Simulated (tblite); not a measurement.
**C6H2F2O: frequency calculation**

System: C6H2F2O, SMILES O=CC(F)=C=C=C=CF.
Method: GFN2-xTB harmonic vibrations, gas phase (tblite 0.8.0).

It belongs to a series of runs on one base structure; here: H replaced by CHO.

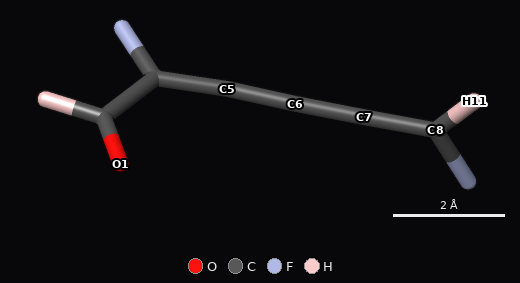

*The input geometry (stick view, seen at a tilt; atoms are numbered from 1 in the order of the input).*

Bond lengths as drawn: C–C 1.26 to 1.47 Å, C–F 1.34 to 1.35 Å, C–H 1.08 to 1.11 Å and C–O 1.20 Å.

**The input**
```
{"job": {"kind": "ir", "xc": "GFN2-xTB", "basis": "xTB"}, "charge": 0, "multiplicity": 1}
O      2.346753    -1.245569    -1.419362
C      2.722987    -0.617663    -0.466199
C      1.863161     0.137371     0.452126
F      2.533070     0.771787     1.439406
C      0.549118     0.219875     0.365602
C     -0.703445     0.225962     0.190684
C     -1.965052     0.258556     0.035370
C     -3.258921     0.309686    -0.134157
F     -4.101716    -0.567371     0.421646
H      3.788621    -0.545487    -0.180489
H     -3.769152     1.055524    -0.730591
```

The first line tells a small driver script what to run in tblite; the rest is the geometry in Å.

Machine: 1 CPU thread, shared host.

Run as:
```bash
OMP_NUM_THREADS=1 python <driver script> task.json out
```

**The program's output**
```
mode    cm-1     km/mol
  1      49.4      0.56
  2      72.1      0.82
  3     124.0      5.71
  4     156.2     16.14
  5     177.3      5.68
  6     218.8      8.79
  7     259.4      4.73
  8     367.4      1.88
  9     406.7      1.48
 10     425.5      0.59
 11     450.5      0.70
 12     504.7     13.52
 13     607.3     27.04
 14     686.3     26.53
 15     714.0      4.58
 16     904.8      0.20
 17     968.8    101.75
 18    1123.2    517.59
 19    1144.3    180.98
 20    1217.4     91.39
 21    1349.4     51.02
 22    1505.6    115.90
 23    1738.4    450.09
 24    1951.7     57.51
 25    2158.3     28.35
 26    2797.9     93.60
 27    3037.2     12.91
```

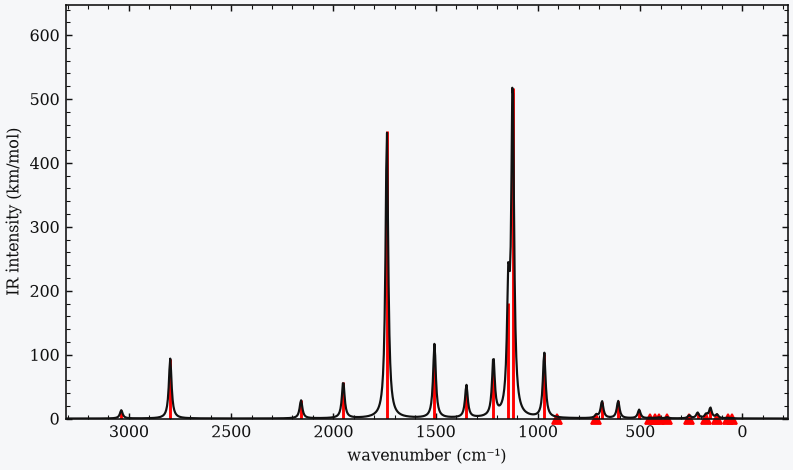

*Harmonic infrared spectrum, unscaled: sticks (degenerate modes added up, dark ones marked on the axis) with a Lorentzian envelope of 16 cm⁻¹ full width, scaled to the tallest stick.*

27 modes from 49 to 3037 cm⁻¹, none imaginary. The strongest line is at 1123 cm⁻¹ (518 km/mol).

**Key numbers**

```tsv
quantity	value
outcome	converged
total energy	−740.8386 eV
zero-point energy	35.9060 kcal/mol
peak memory	0.17 GiB
```

Run time: the GFN2-xTB harmonic vibrations run behind this (11 atoms in its input) took 0.29 s of wall time on one thread of Arm Neoverse V1. The machine was shared, so the time is rough.
